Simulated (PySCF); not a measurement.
# quartet BH2Cl−: levels of theory compared

We compute a comparison of 6 runs (UM06-2X/STO-3G, UPBE0/STO-3G, NEVPT2(5,5)/STO-3G, UCCSDT/STO-3G, UCISD/STO-3G, ROCCSD(T)/STO-3G) of quartet BH2Cl−. The job is set up through a Python script.

Program for the calculation: PySCF 2.14.0.

13 further runs of the same task are left out: 13 set aside as unsound or not needed.

### 1 The structure to begin with

The species is BH2Cl− (4 atoms), meant as a quartet with charge -1. SMILES of the parent species: `[BH2-]Cl`. The coordinates come from a GFN2-xTB relaxation. That shape belongs to the parent species and isn't relaxed for this state.

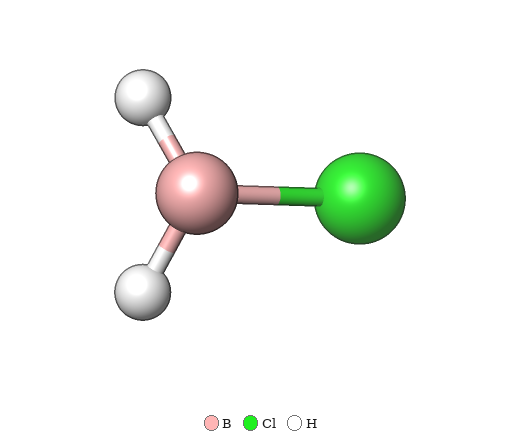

Viewed from a chosen angle; boron pink, chlorine green, hydrogen white.

### 2 A single-point energy at UM06-2X/STO-3G (run 1)

The input, run.py:

```python
from pyscf import gto, dft

mol = gto.Mole()
mol.atom = 'B -0.072740 -0.194320 -0.337270; Cl 1.390160 0.062360 0.884750; H -0.963970 -0.752550 0.264630; H -0.353460 0.884500 -0.812110'
mol.charge = -1
mol.spin = 3
mol.verbose = 4
mol.basis = 'sto-3g'
mol.max_memory = 1860
mol.build()

mf = dft.UKS(mol)
mf.xc = 'm06-2x'
mf.conv_tol = 1e-10
mf.grids.level = 5
mf.kernel()
if not mf.converged:
    mf = mf.newton().run(mf.mo_coeff, mf.mo_occ)

energy = mf.e_tot
print('Final energy', energy)
```

The run is started by

```sh
$ OMP_NUM_THREADS=1 python run.py
```

What it wrote:

```text
PySCF version 2.14.0

[INPUT] num. atoms = 4
[INPUT] num. electrons = 25
[INPUT] charge = -1
[INPUT] spin (= nelec alpha-beta = 2S) = 3
[INPUT] symmetry False subgroup None
[INPUT] Mole.unit = angstrom
[INPUT] Symbol           X                Y                Z      unit          X                Y                Z       unit  Magmom
[INPUT]  1 B     -0.072740000000  -0.194320000000  -0.337270000000 AA   -0.137458678301  -0.367211580525  -0.637347930032 Bohr   0.0
[INPUT]  2 Cl     1.390160000000   0.062360000000   0.884750000000 AA    2.627021669325   0.117843321128   1.671935188709 Bohr   0.0
[INPUT]  3 H     -0.963970000000  -0.752550000000   0.264630000000 AA   -1.821639292297  -1.422113395041   0.500078224344 Bohr   0.0
[INPUT]  4 H     -0.353460000000   0.884500000000  -0.812110000000 AA   -0.667942595989   1.671462757178  -1.534665483021 Bohr   0.0

nuclear repulsion = 35.0185066390499
number of shells = 10
number of NR pGTOs = 48
number of NR cGTOs = 16
basis = sto-3g
ecp = {}

[... 35 lines left out ...]
[... the frontier-level lines of each cycle are left out ...]
[... 5 lines left out ...]
[... 5 lines left out ...]
[... 5 lines left out ...]
[... 5 lines left out ...]
[... 5 lines left out ...]
[... 5 lines left out ...]
[... 5 lines left out ...]
[... 5 lines left out ...]
[... 5 lines left out ...]

cycle= 10 E= -480.402673949705  delta_E= -3.14e-10  |g|= 3.59e-06  |ddm|= 6.64e-05


cycle= 11 E= -480.402673949936  delta_E= -2.31e-10  |g|= 2.24e-06  |ddm|= 6.5e-05


cycle= 12 E= -480.402673950069  delta_E= -1.33e-10  |g|= 4.11e-07  |ddm|= 8.97e-05


cycle= 13 E= -480.402673950072  delta_E= -2.27e-12  |g|= 1.36e-07  |ddm|= 7.78e-06


Extra cycle  E= -480.402673950071  delta_E= 2.27e-13  |g|= 1.01e-07  |ddm|= 9.39e-07
converged SCF energy = -480.402673950071  <S^2> = 3.7500822  2S+1 = 4.0000411
Final energy -480.4026739500713
```

It took 5.7 s on 1 thread of Arm Neoverse V2, shared host; peak memory 0.2 GiB.

### 3 The energy at UPBE0/STO-3G (run 2)

The input, input.py:

```python
from pyscf import gto, dft

mol = gto.Mole()
mol.atom = 'B -0.072740 -0.194320 -0.337270; Cl 1.390160 0.062360 0.884750; H -0.963970 -0.752550 0.264630; H -0.353460 0.884500 -0.812110'
mol.spin = 3
mol.basis = 'sto-3g'
mol.max_memory = 1860
mol.charge = -1
mol.verbose = 3
mol.build()

calc0 = dft.UKS(mol)
calc0.xc = 'pbe0'
calc0.grids.level = 5
calc0.conv_tol = 1e-10
calc0.kernel()
if not calc0.converged:
    calc0 = calc0.newton().run(calc0.mo_coeff, calc0.mo_occ)

e_tot = calc0.e_tot
print('E(%s) = %.9f' % ('PBE0', e_tot))
```

The run is started by

```sh
$ OMP_NUM_THREADS=1 python input.py
```

What it wrote:

```text
WARN: HOMO 0.143833877555489 >= LUMO -0.319149367831986

WARN: HOMO 0.553586974727138 >= LUMO 0.178037377433567

WARN: HOMO 0.515796680216805 >= LUMO 0.162288511049029

WARN: HOMO 0.503248685432895 >= LUMO 0.164146694301872

WARN: HOMO 0.50442505369064 >= LUMO 0.164720649351776

WARN: HOMO 0.504424733362298 >= LUMO 0.164449187952355

WARN: HOMO 0.504407067254148 >= LUMO 0.164424342216206

WARN: HOMO 0.504407432536626 >= LUMO 0.164424614330878

WARN: HOMO 0.504407722631742 >= LUMO 0.164424481795485

WARN: HOMO 0.504407757005932 >= LUMO 0.16442445333948

converged SCF energy = -480.225029165502  <S^2> = 3.7503797  2S+1 = 4.0001898
E(PBE0) = -480.225029166
```

Run time: 2.9 s. Hardware: 1 thread of Arm Neoverse V2, shared host; peak memory 0.2 GiB.

Runs 3 to 5 aren't shown in full; the table further down has their settings and results.

### 4 The energy at ROCCSD(T)/STO-3G (run 6)

The input, job.py:

```python
from pyscf import gto, cc

mol = gto.M(
    atom=[
    ('B', (-0.072740, -0.194320, -0.337270)),
    ('Cl', (1.390160, 0.062360, 0.884750)),
    ('H', (-0.963970, -0.752550, 0.264630)),
    ('H', (-0.353460, 0.884500, -0.812110)),
],
    spin=3,
    charge=-1,
    max_memory=1860,
    verbose=4,
    basis='sto-3g',
)

myscf = mol.ROHF()
myscf.conv_tol = 1e-10
myscf.kernel()
if not myscf.converged:
    myscf = myscf.newton().run(myscf.mo_coeff, myscf.mo_occ)

mycc = cc.CCSD(myscf, frozen=6)
mycc.kernel()
e_t = mycc.ccsd_t()
e_tot = mycc.e_tot + e_t
print('Final energy', e_tot)
```

The run is started by

```sh
$ OMP_NUM_THREADS=1 python job.py
```

What it wrote:

```text
PySCF version 2.14.0

[INPUT] num. atoms = 4
[INPUT] num. electrons = 25
[INPUT] charge = -1
[INPUT] spin (= nelec alpha-beta = 2S) = 3
[INPUT] symmetry False subgroup None
[INPUT] Mole.unit = angstrom
[INPUT] Symbol           X                Y                Z      unit          X                Y                Z       unit  Magmom
[INPUT]  1 B     -0.072740000000  -0.194320000000  -0.337270000000 AA   -0.137458678301  -0.367211580525  -0.637347930032 Bohr   0.0
[INPUT]  2 Cl     1.390160000000   0.062360000000   0.884750000000 AA    2.627021669325   0.117843321128   1.671935188709 Bohr   0.0
[INPUT]  3 H     -0.963970000000  -0.752550000000   0.264630000000 AA   -1.821639292297  -1.422113395041   0.500078224344 Bohr   0.0
[INPUT]  4 H     -0.353460000000   0.884500000000  -0.812110000000 AA   -0.667942595989   1.671462757178  -1.534665483021 Bohr   0.0

nuclear repulsion = 35.0185066390499
number of shells = 10
number of NR pGTOs = 48
number of NR cGTOs = 16
basis = sto-3g
ecp = {}

[... 49 lines left out ...]
converged SCF energy = -479.54391412826
[... 1 line left out ...]
WARN: RCCSD method does not support ROHF method. ROHF object is converted to UHF object and UCCSD method is called.
[... 12 lines left out ...]
Init t2, MP2 energy = -0.0247607428063535
[... 22 lines left out ...]
UCCSD converged
[... 2 lines left out ...]
Final energy -479.586557193072
```

Run time: 0.76 s. Hardware: 1 thread of Arm Neoverse V2, shared host; peak memory 0.12 GiB.

### 5 Overview of the runs

| run | level | integration grid | active selection | energy (Eh) | HOMO energy (eV) | ⟨S²⟩ | wall time |
| --- | --- | --- | --- | --- | --- | --- | --- |
| 1 | UM06-2X/STO-3G | 5 | – | -480.402674 | 12.40 | 3.750 | 5.7 s |
| 2 | UPBE0/STO-3G | 5 | – | -480.225029 | 13.73 | 3.750 | 2.9 s |
| 3 | NEVPT2(5,5)/STO-3G | – | mp2 natural orbitals | -479.575929 | – | – | 1.1 s |
| 4 | UCCSDT/STO-3G | – | – | -479.586890 | 9.81 | 3.752 | 1.1 s |
| 5 | UCISD/STO-3G | – | – | -479.585276 | 9.81 | 3.752 | 0.62 s |
| 6 | ROCCSD(T)/STO-3G | – | – | -479.586557 | – | 3.750 | 0.76 s |

### 6 What came out

| quantity | value |
| --- | --- |
| run 6: total energy | -479.58656 Eh |
| run 6: correlation energy (6 core orbitals frozen) | -42.6 mEh |
| run 6: (T) correction | -0.42 mEh |
| run 6: ⟨S²⟩ of the reference determinant | 3.750 |
| run 6: T1 diagnostic | 0.016 |

Totals of different functionals can't be ranked against each other. In runs 1, 2, 3, 4, 5, 6 the HOMO lies above zero, so the outermost electron may be held by the basis alone. In runs 1, 2, 3, 4, 5, 6 the basis is minimal, so the values are rough. All runs together took 12 s, the longest 5.7 s.
